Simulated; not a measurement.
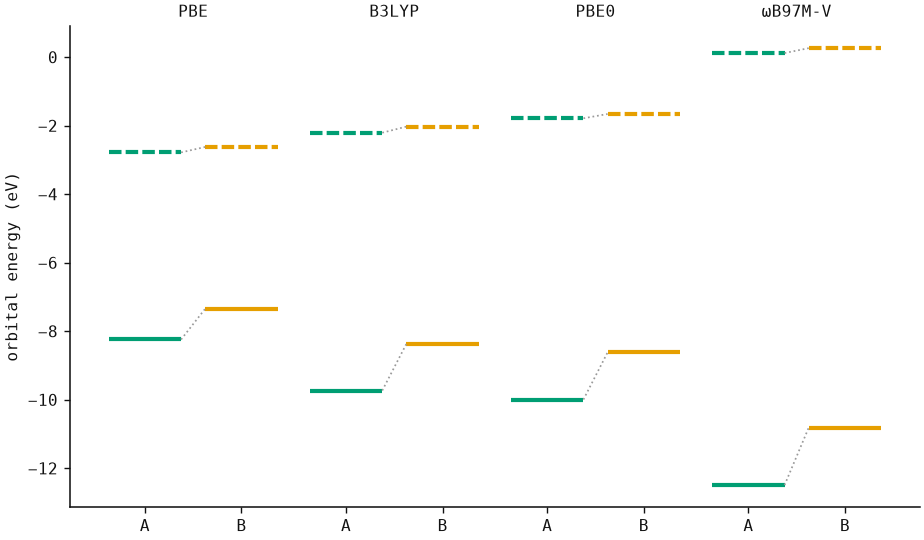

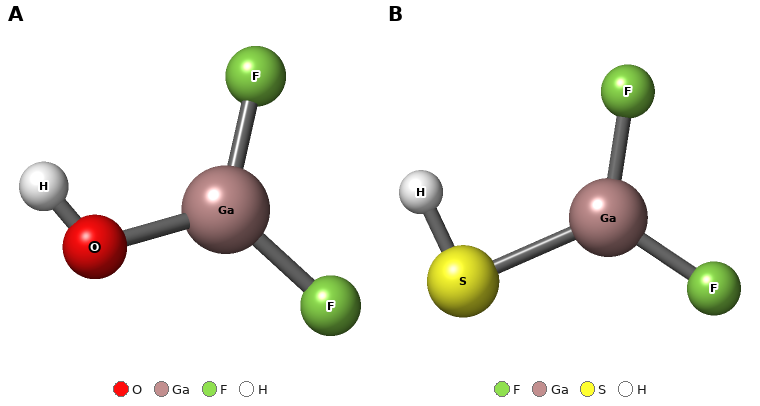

One change: A, GaHOF₂ (SMILES [OH][Ga]([F])[F]), becomes B, GaHSF₂ (SMILES [F][Ga]([F])[SH]). OH on Ga is replaced by SH. HOMO (solid) and LUMO (dashed) computed in def2-TZVPP at PBE0-D4/def2-TZVP geometries, both minima by their frequencies, gas phase. Empty levels above zero depend strongly on the basis.

> What does the change do to HOMO and LUMO?

PBE: the HOMO rises by 0.90 eV, the LUMO rises by 0.16 eV, and the separation goes from 5.46 to 4.72 eV. B3LYP: the HOMO rises by 1.36 eV, the LUMO rises by 0.18 eV, and the separation goes from 7.53 to 6.34 eV. PBE0: the HOMO rises by 1.38 eV, the LUMO rises by 0.13 eV, and the separation goes from 8.21 to 6.96 eV. ωB97M-V: the HOMO rises by 1.68 eV, the LUMO rises by 0.14 eV, and the separation goes from 12.61 to 11.08 eV.

> Do the functionals agree on the effect?

They agree on the direction for both levels; the HOMO shift lies between 0.90 and 1.68 eV and the LUMO shift between 0.13 and 0.18 eV, while the separations themselves differ by up to 7.1 eV between functionals.
